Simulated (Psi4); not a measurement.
**Run report: BH2I, property calculation**

The run: property calculation of BH2I. Method and program: HF/def2-TZVPPD, RHF, dispersion D3(BJ), core potentials def2 (Psi4 1.11).

The geometry comes from this level: GFN2-xTB.

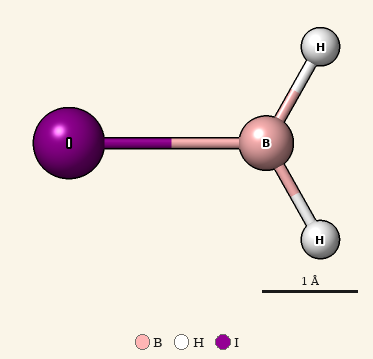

Figure 1. The structure (ball-and-stick view, seen on its broad side). Bond lengths as drawn: B–H 1.17 Å and B–I 2.08 Å.

**The input (calc.dat)**
```
memory 1600 MB

molecule molecule1 {
  0 1
  B      0.120270     0.200400     0.009210
  H      1.285620     0.164580     0.040540
  H     -0.456840     1.213900     0.007680
  I     -0.949040    -1.578880    -0.057440
}

set {
  scf_type       direct
  ints_tolerance 1e-08
}

result, w = energy('hf-d3bj2b/def2-TZVPPD', return_wfn=True)
oeprop(w, 'MAYER_INDICES', 'NO_OCCUPATIONS', 'DIPOLE', 'MULLIKEN_CHARGES', 'ESP_AT_NUCLEI')
print_variables()
```

Launch command:
```bash
psi4 calc.dat calc.out -n 1
```

**Log**
```
Psi4 1.11 release

   => Loading Basis Set <=

    Name: DEF2-TZVPPD
    Role: ORBITAL
    Keyword: BASIS

    !!!  WARNING: ECP capability is in beta. Please check occupations closely.  !!!

   => HF-D3(BJ): Empirical Dispersion <=

        s6 =       1.000000
        s8 =       0.917100
        a1 =       0.338500
        a2 =       2.883000

         ---------------------------------------------------------
                                   SCF
                              RHF Reference
                        1 Threads,   1525 MiB Core
         ---------------------------------------------------------

  ==> Geometry <==

    Molecular point group: c1
    Full point group: C1

    Geometry (in Angstrom), charge = 0, multiplicity = 1:

       Center              X                  Y                   Z               Mass
    ------------   -----------------  -----------------  -----------------  -----------------
         B            0.965539418218     1.606618869835     0.060231432568    11.009305360000
         H            2.130889418218     1.570798869835     0.091561432568     1.007825032230
         H            0.388429418218     2.620118869835     0.058701432568     1.007825032230
         I           -0.103770581782    -0.172661130165    -0.006418567432   126.904471900000

  Running in c1 symmetry.

  Rotational constants: A =      8.08376  B =      0.30137  C =      0.29054 [cm^-1]
  Rotational constants: A = 242345.15458  B =   9034.89009  C =   8710.17112 [MHz]
  Nuclear repulsion =   45.974300136406690

  Charge       = 0
  Multiplicity = 1
  Electrons    = 32
  Nalpha       = 16
  Nbeta        = 16

  ==> Algorithm <==

  SCF Algorithm Type is DIRECT.
  DIIS enabled.
  MOM disabled.
  Fractional occupation disabled.
  Guess Type is SAD.
  Energy threshold   = 1.00e-06
  Density threshold  = 1.00e-06
  Integral threshold = 1.00e-08

  ==> Primary Basis <==

  Basis Set: DEF2-TZVPPD
    Blend: DEF2-TZVPPD
    Number of shells: 46
    Number of basis functions: 130
    Number of Cartesian functions: 148
    Spherical Harmonics?: true
    Max angular momentum: 3

  Core potential: DEF2-TZVPPD
    Number of shells: 4
    Number of ECP primitives: 29
    Number of ECP core electrons: 28
    Max angular momentum: 3

   => Loading Basis Set <=

    Name: (DEF2-TZVPPD AUX)
    Role: JKFIT
    Keyword: DF_BASIS_SCF

  Starting with a DF guess...

  ==> Integral Setup <==

  DFHelper Memory: AOs need 0.046 GiB; user supplied 1.118 GiB.
  SCF_SUBTYPE=INCORE selected. In-core MEM_DF algorithm will be used.
  Using in-core AOs.

  ==> MemDFJK: Density-Fitted J/K Matrices <==

    J tasked:                   Yes
    K tasked:                   Yes
    wK tasked:                   No
    Memory [MiB]:              1144
    Algorithm:                 Core
    Schwarz Cutoff:           1E-08
    Mask sparsity (%):       2.0118
    Fitting Condition:        1E-10

   => Auxiliary Basis Set <=

  Basis Set: (DEF2-TZVPPD AUX)
    Blend: DEF2-UNIVERSAL-JKFIT
    Number of shells: 83
    Number of basis functions: 329
    Number of Cartesian functions: 438
    Spherical Harmonics?: true
    Max angular momentum: 5

  Minimum eigenvalue in the overlap matrix is 3.6340490371E-04.
  Reciprocal condition number of the overlap matrix is 4.7243216580E-05.
    Using symmetric orthogonalization.

  ==> Pre-Iterations <==

  SCF Guess: Superposition of Atomic Densities via on-the-fly atomic UHF (no occupation information).

   -------------------------
    Irrep   Nso     Nmo
   -------------------------
     A        130     130
   -------------------------
    Total     130     130
   -------------------------

  ==> Iterations <==

                           Total Energy        Delta E     RMS |[F,P]|

   @DF-RHF iter SAD:  -319.57251673055424   -3.19573e+02   0.00000e+00
   @DF-RHF iter   1:  -322.28823300016711   -2.71572e+00   5.69226e-03 DIIS/ADIIS
   @DF-RHF iter   2:  -322.49970097366577   -2.11468e-01   3.02048e-03 DIIS/ADIIS
   @DF-RHF iter   3:  -322.54015567883579   -4.04547e-02   2.24172e-04 DIIS/ADIIS
   @DF-RHF iter   4:  -322.54113909869835   -9.83420e-04   8.28642e-05 DIIS
   @DF-RHF iter   5:  -322.54128511351968   -1.46015e-04   4.83539e-05 DIIS
   @DF-RHF iter   6:  -322.54131944773104   -3.43342e-05   1.26475e-05 DIIS
   @DF-RHF iter   7:  -322.54132811441411   -8.66668e-06   4.03334e-06 DIIS
   @DF-RHF iter   8:  -322.54132887648399   -7.62070e-07   1.10243e-06 DIIS
   @DF-RHF iter   9:  -322.54132891089830   -3.44143e-08   1.46822e-07 DIIS

  DF guess converged.

  ==> DirectJK: Integral-Direct J/K Matrices <==

    J tasked:                  Yes
    K tasked:                  Yes
    wK tasked:                  No
    Integrals threads:           1
    Screening Type:           CSAM
    Screening Cutoff:        1E-08
    Incremental Fock:           No

   @RHF iter  10:  -322.54134555551315   -3.22541e+02   1.39828e-06 DIIS
   @RHF iter  11:  -322.54134556673461   -1.12215e-08   1.71545e-07 DIIS
  Energy and wave function converged.

  ==> Post-Iterations <==

    Orbital Energies [Eh]
    ---------------------

    Doubly Occupied:

       1A     -7.737077     2A     -7.660910     3A     -5.588548
       4A     -5.584958     5A     -5.582604     6A     -2.284868
       7A     -2.282519     8A     -2.280090     9A     -2.275973
      10A     -2.275745    11A     -0.920921    12A     -0.694054
      13A     -0.546491    14A     -0.465596    15A     -0.392584
      16A     -0.370004

    Virtual:

      17A      0.041223    18A      0.042405    19A      0.049437
      20A      0.055507    21A      0.061251    22A      0.106108
      23A      0.141026    24A      0.144820    25A      0.152439
      26A      0.155171    27A      0.190916    28A      0.191658
      29A      0.198361    30A      0.207468    31A      0.217837
      32A      0.219612    33A      0.225504    34A      0.226270
      35A      0.277303    36A      0.292840    37A      0.337572
      38A      0.339980    39A      0.354145    40A      0.380559
      41A      0.383478    42A      0.399247    43A      0.405624
      44A      0.444891    45A      0.452777    46A      0.488620
      47A      0.489277    48A      0.492887    49A      0.495737
      50A      0.516405    51A      0.527062    52A      0.549496
      53A      0.657437    54A      0.687081    55A      0.696129
      56A      0.729456    57A      0.740554    58A      0.815612
      59A      0.885640    60A      1.035853    61A      1.047118
      62A      1.106041    63A      1.117042    64A      1.127235
      65A      1.128152    66A      1.147250    67A      1.149827
      68A      1.219809    69A      1.224309    70A      1.248964
      71A      1.281126    72A      1.324698    73A      1.359550
      74A      1.429529    75A      1.444476    76A      1.518381
      77A      1.547350    78A      1.679558    79A      1.704264
      80A      1.722247    81A      1.745492    82A      1.765390
      83A      1.788008    84A      1.793923    85A      1.798223
      86A      1.871932    87A      2.102387    88A      2.125450
      89A      2.191685    90A      2.202819    91A      2.250362
      92A      2.310671    93A      2.339865    94A      2.348872
      95A      2.569852    96A      2.705865    97A      2.725732
      98A      2.873012    99A      3.276627   100A      3.424252
     101A      3.483126   102A      3.483226   103A      3.483321
     104A      3.596612   105A      3.656218   106A      3.666910
     107A      3.687766   108A      3.871551   109A      3.880297
     110A      3.950084   111A      3.982074   112A      4.296849
     113A      4.319314   114A      4.350799   115A      4.460741
     116A      4.483207   117A      4.648002   118A      4.649018
     119A      4.741564   120A      4.983355   121A      5.047659
     122A      5.132997   123A      5.343155   124A      5.391849
     125A     15.706139   126A     35.282678   127A     35.330642
     128A     35.523943   129A     43.793969   130A    118.763161

    Final Occupation by Irrep:
              A
    DOCC [    16 ]
    NA   [    16 ]
    NB   [    16 ]

  @RHF Final Energy:  -322.54134556673461

   => Energetics <=

    Nuclear Repulsion Energy =             45.9743001364066899
    One-Electron Energy =                -643.1067426331712795
    Two-Electron Energy =                 274.6104260299796351
    Total Energy =                       -322.5413455667346057

Computation Completed

Properties will be evaluated at   0.000000,   0.000000,   0.000000 [a0]

Properties computed using the SCF density matrix

 Multipole Moments:

 ------------------------------------------------------------------------------------
     Multipole            Electronic (a.u.)      Nuclear  (a.u.)        Total (a.u.)
 ------------------------------------------------------------------------------------

 L = 1.  Multiply by 2.5417464519 to convert [e a0] to [Debye]
 Dipole X            :         -8.8099271            8.9813985            0.1714714
 Dipole Y            :        -14.6575528           14.9429788            0.2854260
 Dipole Z            :         -0.5379334            0.5498269            0.0118934
 Magnitude           :                                                    0.3331845

 ------------------------------------------------------------------------------------

	total time  =          5 seconds =       0.08 minutes

Properties will be evaluated at   0.000000,   0.000000,   0.000000 [a0]
OEProp: No title given, name of density matrix used for the following properties is 'SCF density'

 Electrostatic potentials at the nuclear coordinates:
 ---------------------------------------------
   Center     Electrostatic Potential (a.u.)
 ---------------------------------------------
    1  B           -11.371030899343
    2  H            -1.129404251467
    3  H            -1.129368520704
    4  I           -27.285442284996
 ---------------------------------------------

 Multipole Moments:

 ------------------------------------------------------------------------------------
     Multipole            Electronic (a.u.)      Nuclear  (a.u.)        Total (a.u.)
 ------------------------------------------------------------------------------------

 L = 1.  Multiply by 2.5417464519 to convert [e a0] to [Debye]
 Dipole X            :         -8.8099271            8.9813985            0.1714714
 Dipole Y            :        -14.6575528           14.9429788            0.2854260
 Dipole Z            :         -0.5379334            0.5498269            0.0118934
 Magnitude           :                                                    0.3331845

 ------------------------------------------------------------------------------------
  Mulliken Charges: (a.u.)
   Center  Symbol    Alpha    Beta     Spin     Total
       1     B     2.49608  2.49608  0.00000  0.00784
       2     H     0.49784  0.49784  0.00000  0.00431
       3     H     0.49786  0.49786  0.00000  0.00429
       4     I    12.50822 12.50822  0.00000 -0.01644

   Total alpha = 16.00000, Total beta = 16.00000, Total charge =  0.00000

  Mayer Bond Indices:

  Irrep: 1 Size: 4 x 4

                 1                   2                   3                   4

    1     0.00000000000000     1.01453343755514     1.01453333511421     1.18815871418004
    2     1.01453343755514     0.00000000000000     0.00724814997656    -0.01072471687070
    3     1.01453333511421     0.00724814997656     0.00000000000000    -0.01066426842668
    4     1.18815871418004    -0.01072471687070    -0.01066426842668     0.00000000000000

  Atomic Valences:

 #  #
 Irrep: 1
      1:    3.217225486849393
      2:    1.011056870660999
      3:    1.011117216664092
      4:    1.166769728882668

  Natural Orbital Occupations:

  Total Occupations:
  HONO-2 :   14  A    2.000
  HONO-1 :   15  A    2.000
  HONO-0 :   16  A    2.000
  LUNO+0 :   17  A    0.000
  LUNO+1 :   18  A    0.000
  LUNO+2 :   19  A    0.000
  LUNO+3 :   20  A    0.000

  Variable Map:
  ----------------------------------------------------------------------------
  "CURRENT ENERGY"                         =>    -322.541345566735
  "CURRENT REFERENCE ENERGY"               =>    -322.541345566735
  "DD SOLVATION ENERGY"                    =>       0.000000000000
  "DISPERSION CORRECTION ENERGY"           =>      -0.019329099950
  "ESP AT CENTER 1"                        =>     -11.371030899343
  "ESP AT CENTER 2"                        =>      -1.129404251467
  "ESP AT CENTER 3"                        =>      -1.129368520704
  "ESP AT CENTER 4"                        =>     -27.285442284996
  "HF KINETIC ENERGY"                      =>     139.572019341598
  "HF POTENTIAL ENERGY"                    =>    -462.113364908332
  "HF TOTAL ENERGY"                        =>    -322.522016466785
  "HF VIRIAL RATIO"                        =>       3.310931281845
  "HF-D3(BJ) DISPERSION CORRECTION ENERGY" =>      -0.019329099950
  "NUCLEAR REPULSION ENERGY"               =>      45.974300136407
  "ONE-ELECTRON ENERGY"                    =>    -643.106742633171
  "PCM POLARIZATION ENERGY"                =>       0.000000000000
  "PE ENERGY"                              =>       0.000000000000
  "SCF ITERATION ENERGY"                   =>    -322.541345566735
  "SCF ITERATIONS"                         =>      11.000000000000
  "SCF TOTAL ENERGY"                       =>    -322.541345566735
  "TWO-ELECTRON ENERGY"                    =>     274.610426029980

  Array Variable Map:
  ----------------------------------------------------------------------------
  "CURRENT DIPOLE"                         =>       0.171471396133 ... 0.011893433582 1 by 3
  "DIPOLE"                                 =>       0.171471396133 ... 0.011893433582 1 by 3
  "SCF DIPOLE"                             =>       0.171471396133 ... 0.011893433582 1 by 3
  "SCF TOTAL ENERGIES"                     =>    -322.541345555513 ... -322.541345566735 1 by 2

    Psi4 run time: 0:00:04.86
```

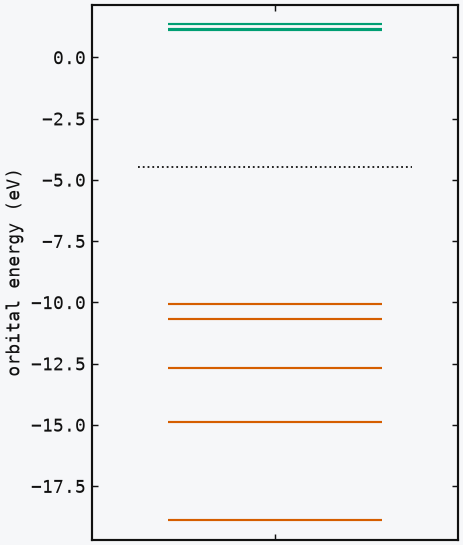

Figure 2. Orbital energies near the frontier; the dotted line parts filled from empty levels, and levels within 0.02 eV of each other stand side by side. Highest filled −10.07 eV, lowest empty 1.12 eV, 11.19 eV apart.

**Key numbers**

- outcome: converged
- total energy: −322.541346 hartree
- dispersion energy: −0.019329 hartree
- basis functions: 130
- HOMO: −10.07 eV
- LUMO: 1.12 eV
- dipole moment: 0.85 D
- hardware: 1 thread of Intel Xeon (Granite Rapids), 16 GiB of memory available, shared host
- wall time: 6 s
- peak memory: 0.25 GiB

Settings chosen away from the usual ones: ints_tolerance set to 1e-08.
